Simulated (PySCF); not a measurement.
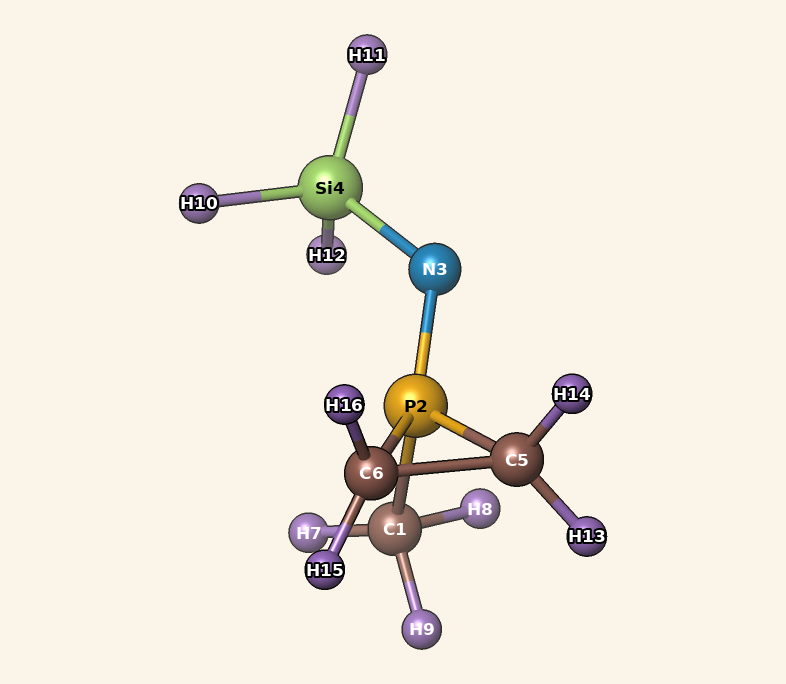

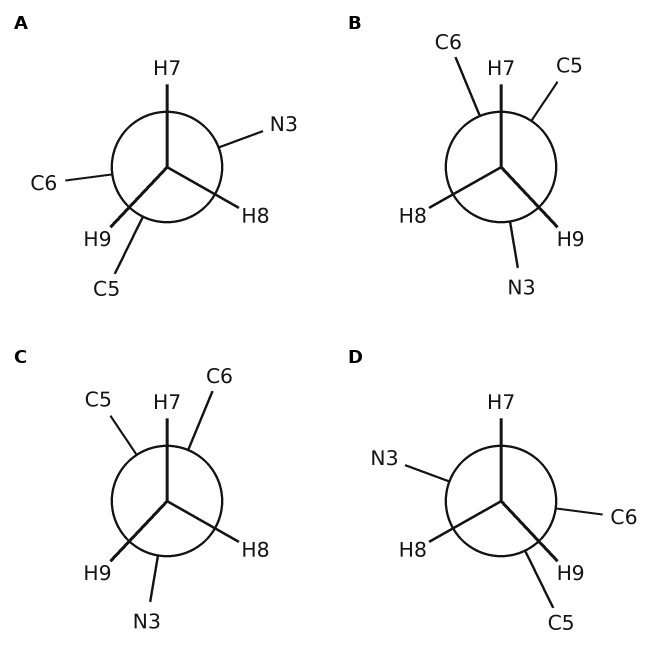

Distant atoms are faded towards the background colour. Bonds that would overlap in a projection are set slightly apart. Geometry: a distorted geometry made from a computed GFN2-xTB structure, not a minimum.

Which Newman projection shows the view along C1–P2, with C1 in front?

Answer. D. The torsion angle H7–C1–P2–N3 is −69°, synclinal (gauche).

Timing: the PBE0/pcSseg-1 NMR shielding run behind this (16 atoms in its input) took 20 s (wall time) on one thread (processor not recorded).
